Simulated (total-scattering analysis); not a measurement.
# Amorphous Zr: g(r) and the number of neighbours

Amorphous Zr at 300 K, in a periodic box of 500 atoms; classical molecular dynamics, EAM Zr potential (Mendelev and Ackland, Philos. Mag. Lett. 87, 349 (2007)). The density is 6.41 g/cm³. All curves are averages over 8.0 ps. How it was made: 500 atoms placed at random at 6.06 g/cm³, melted at 2870 K for 8 ps, cooled at 100 K/ps. So fast a quench leaves no time for crystals.

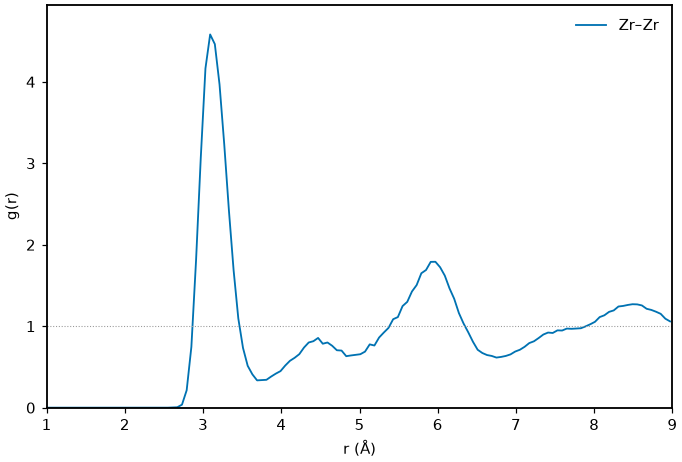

The Zr–Zr curve has its first peak at 3.11 Å and its first minimum at 3.78 Å. Counting up to there gives 10.91 Zr atoms around each Zr. g(r) doesn't fall to zero there (it stays at 0.35), so the count depends somewhat on where the shell is taken to end.

Unless a measurement is named, the values are calculated.

Measured cost: 20 s on 1 thread of Arm Neoverse V2, shared host (LAMMPS, dynamics of 24422 steps in all, Zr, 500 atoms).
